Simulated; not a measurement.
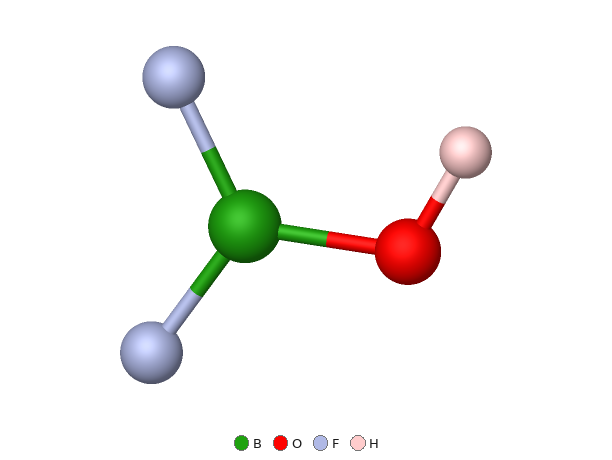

Sticks follow a distance rule. Harmonic vibrations computed with RKS PBE0-D4/def2-TZVP at a stationary point of the same level.

Q: Minimum or transition state?

A: A minimum: no imaginary frequency, and the lowest mode lies at 443 cm⁻¹.

Q: List the wavenumbers.

A: 9 modes: 443, 478, 541, 687, 893, 1005, 1451, 1509, 3903 cm⁻¹.

Timing: the PBE0-D4/def2-TZVP vibrational analysis behind this (5 atoms in its input) took 19 s of wall time on 4 threads of Arm Neoverse V1. The host was shared, so the time is rough. The program was a development build.
